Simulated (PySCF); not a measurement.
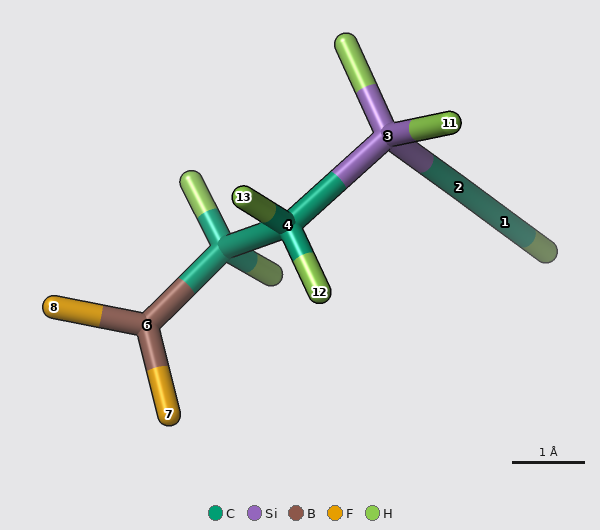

*The structure as given in the input (stick view, seen at a tilt; atoms are numbered from 1 in the order of the input).*

# Excited-state calculation, with input and output: C4H7BF2Si

C4H7BF2Si, computed with TDDFT CAM-B3LYP/def2-SVPD, vertical, gas phase, core orbitals frozen in the response (PySCF 2.14.0).

The geometry comes from this level: GFN2-xTB. It belongs to a series of runs on one base structure; here: H on Si replaced by ethynyl.

Input
```
{"job": {"kind": "uv", "xc": "CAM-B3LYP", "basis": "def2-SVPD", "nstates": 8, "ntriplets": 3}, "charge": 0, "multiplicity": 1}
C     -3.061360    -0.716982    -0.901017
C     -2.343969    -0.015937    -0.237532
Si    -1.229220     1.066276     0.768394
C      0.544526     0.811116     0.115881
C      0.990750    -0.665598     0.180615
B      2.437753    -0.826156    -0.424063
F      2.704702    -0.621748    -1.700183
F      3.507122    -1.121277     0.291577
H     -3.691350    -1.329491    -1.480646
H     -1.317876     0.655778     2.175115
H     -1.626862     2.466307     0.586312
H      0.615279     1.152207    -0.917965
H      1.242960     1.421597     0.690836
H      0.268655    -1.259877    -0.384316
H      0.954476    -1.008225     1.215079
```

The first line tells a small driver script what to run in PySCF; the rest is the geometry in Å.

Run on 1 CPU thread, shared host.

Command:
```bash
OMP_NUM_THREADS=1 python <driver script> task.json out
```

What the program printed
```
coarse grid: 13568 points
cycle   1  E = -670.0418915013  dE =  8.073e-01  |g| = 6.785e-01  |ddm| = 8.470e+00
cycle   2  E = -670.0409379021  dE =  9.536e-04  |g| = 7.677e-01  |ddm| = 2.027e+00
cycle   3  E = -670.1360196753  dE = -9.508e-02  |g| = 6.799e-02  |ddm| = 6.551e-01
cycle   4  E = -670.1368216711  dE = -8.020e-04  |g| = 3.348e-02  |ddm| = 2.051e-01
cycle   5  E = -670.1370621703  dE = -2.405e-04  |g| = 1.449e-02  |ddm| = 7.804e-02
cycle   6  E = -670.1371108395  dE = -4.867e-05  |g| = 3.419e-03  |ddm| = 2.806e-02
cycle   7  E = -670.1371137740  dE = -2.934e-06  |g| = 6.072e-04  |ddm| = 6.568e-03
final grid: 128784 points
cycle   8  E = -670.2338721336  dE = -4.650e-05  |g| = 3.472e-03  |ddm| = 8.076e-02
cycle   9  E = -670.2338727063  dE = -5.727e-07  |g| = 3.175e-03  |ddm| = 1.116e-02
cycle  10  E = -670.2338752271  dE = -2.521e-06  |g| = 3.367e-04  |ddm| = 4.267e-03
cycle  11  E = -670.2338752357  dE = -8.566e-09  |g| = 2.885e-04  |ddm| = 9.227e-04
cycle  12  E = -670.2338752552  dE = -1.949e-08  |g| = 5.911e-05  |ddm| = 4.149e-04
cycle  13  E = -670.2338752561  dE = -9.045e-10  |g| = 1.227e-05  |ddm| = 1.021e-04
```

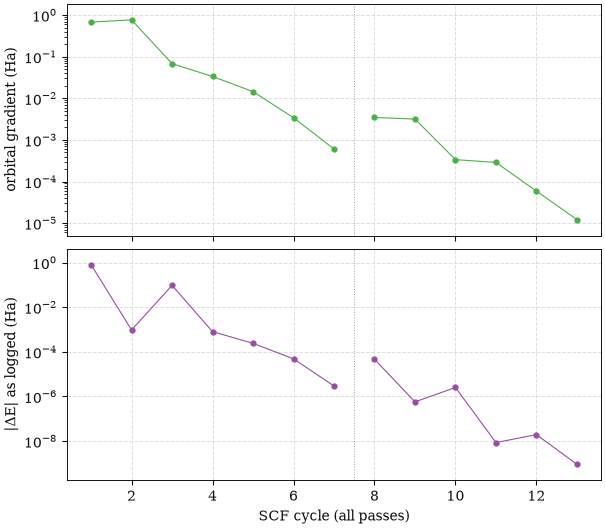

*Convergence of the self-consistent field: orbital gradient and size of the energy change against the SCF cycle. The dotted line marks the change from a coarse to the final integration grid.*

The first 7 cycles use a coarse grid, the final grid takes over at cycle 8, and the field converges after 13 cycles in all.

```
converged SCF energy = -670.2338752561

Static polarisability (au): isotropic 84.107, principal 69.533 84.356 98.432

Singlet excitations
state   eV       nm        f      main configurations
  1   6.1372    202.0   0.00007   H-1->L 0.37, H->L+2 0.23, H-1->L+4 0.12
  2   6.3903    194.0   0.00689   H-1->L+2 0.37, H->L 0.27
  3   6.4048    193.6   0.00144   H->L+2 0.45, H-1->L 0.17, H-2->L+2 0.12
  4   7.4437    166.6   0.14664   H->L 0.37, H-2->L 0.35
  5   7.9011    156.9   0.01688   H->L+1 0.53, H->L+3 0.15, H->L 0.10
  6   8.0303    154.4   0.01807   H-1->L+3 0.41, H-1->L+1 0.32, H-1->L+5 0.10
  7   8.1760    151.6   0.06776   H->L+5 0.21, H-2->L+1 0.18, H->L+3 0.18
  8   8.2621    150.1   0.01165   H-2->L+2 0.60, H->L+2 0.22

Triplet excitations (Tamm-Dancoff, eV): 5.0823 5.5457 5.5490
```

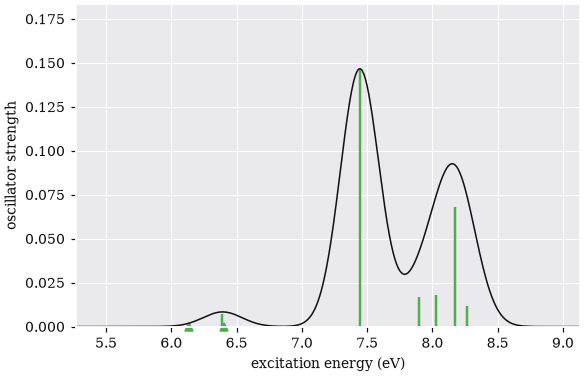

*Computed excitations as sticks (degenerate states added up, dark ones marked on the axis), with a Gaussian envelope of 0.35 eV full width at half maximum, scaled to the tallest.*

Of the 8 states the lowest lies at 6.14 eV (f = 0.000); the strongest line is at 7.44 eV, or 167 nm (f = 0.147).

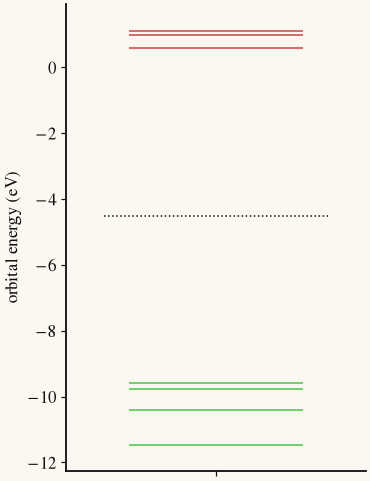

*Orbital energies near the frontier; the dotted line parts filled from empty levels, and levels within 0.02 eV of each other stand side by side.*

Highest filled −9.60 eV, lowest empty 0.58 eV, 10.18 eV apart.

Results in brief

```csv
quantity,value
outcome,converged
total energy,−670.233875 hartree
HOMO,−9.60 eV
LUMO,0.58 eV
dipole moment,1.54 D
mean polarisability,84.11 a.u.
lowest singlet excitation,6.14 eV
wall time,64 s
peak memory,1 GiB
```

Hardware used: one thread of Arm Neoverse V1. The machine was shared with other jobs.
